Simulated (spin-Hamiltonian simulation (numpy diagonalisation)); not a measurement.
# Two EPR spectra of a nitrogen-centred radical

Both are simulated powder spectra of a nitrogen-centred radical at 9.3 GHz, from spin Hamiltonians that differ in one respect. Spectrum 1 has spin S = 1/2; g = 2.0088, 2.0050 and 2.0022 along x, y and z; A⊥(¹⁴N) = 12.1 MHz and A∥(¹⁴N) = 105 MHz.

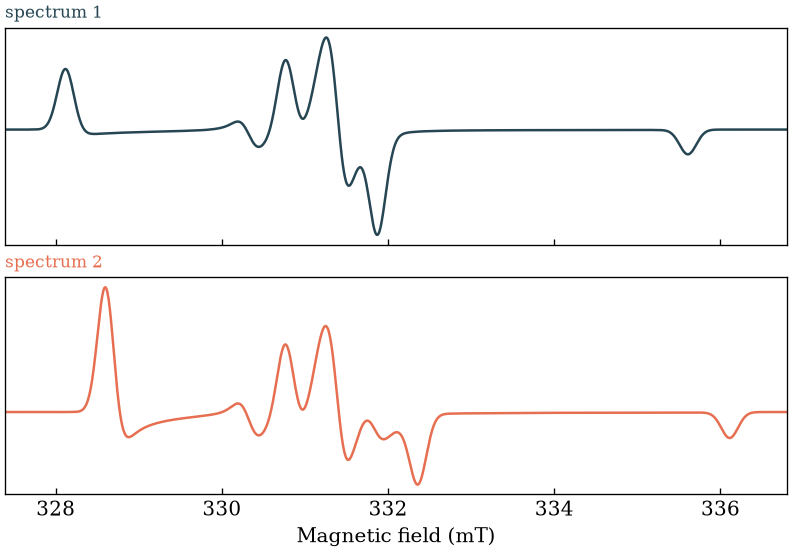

**What was changed for spectrum 2?**

g along z went from 2.0022 to 1.9992. For crystallites with that axis along the field, this moves the resonance from 331.87 to 332.36 mT (hyperfine splitting left out). Signals of the other axes stay where they were.
